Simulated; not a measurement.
# States across CuAu/LiF/CuAu

The density of states of CuAu/LiF/CuAu, layer by layer along the current (PBE). Dotted lines bound the barrier, the dashed one is the Fermi level; the scale's end colour stands for higher values too. The parts are CuAu L1_0 (001) sqrt2 x sqrt2, LiF rock salt (001) sqrt2 x sqrt2 and CuAu L1_0 (001) sqrt2 x sqrt2. Spin–orbit coupling is left out. The stack stands between vacuum, so its outermost layers are free surfaces.

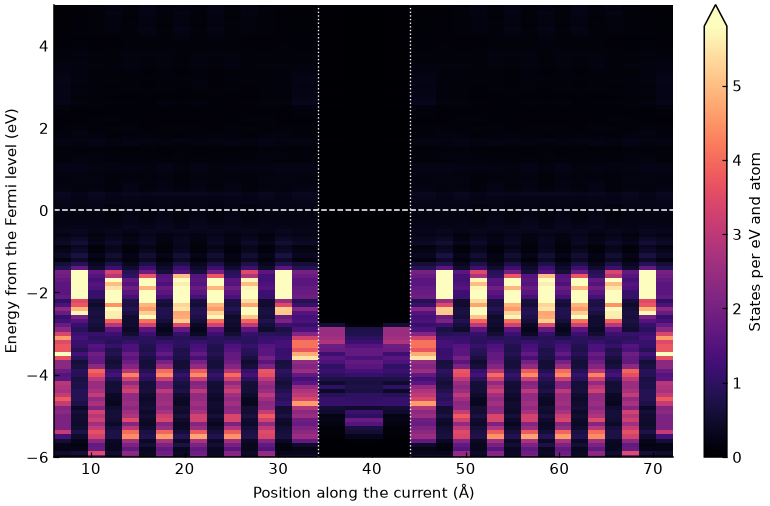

Within 0.15 eV of the Fermi level the layers inside both electrodes have about 0.17 (Cu) and about 0.22 (Au) states per eV and atom; the barrier's first layer has 0.0074 (F/Li), its last one 0.0074 (F/Li), and those between them about 0.00040. States of a metal reach a little way into an insulator beside it; here few of them are left in the middle.

Unless a measurement is named, the values are calculated.

The run (SCF, transmission and DOS, PBE, Li2Cu7Au8F2, 76 atoms, k-mesh 8×8×1, cutoff 420 eV) took 23 s on 1 × NVIDIA GB200 with 8 threads of Arm Neoverse V2, shared host.
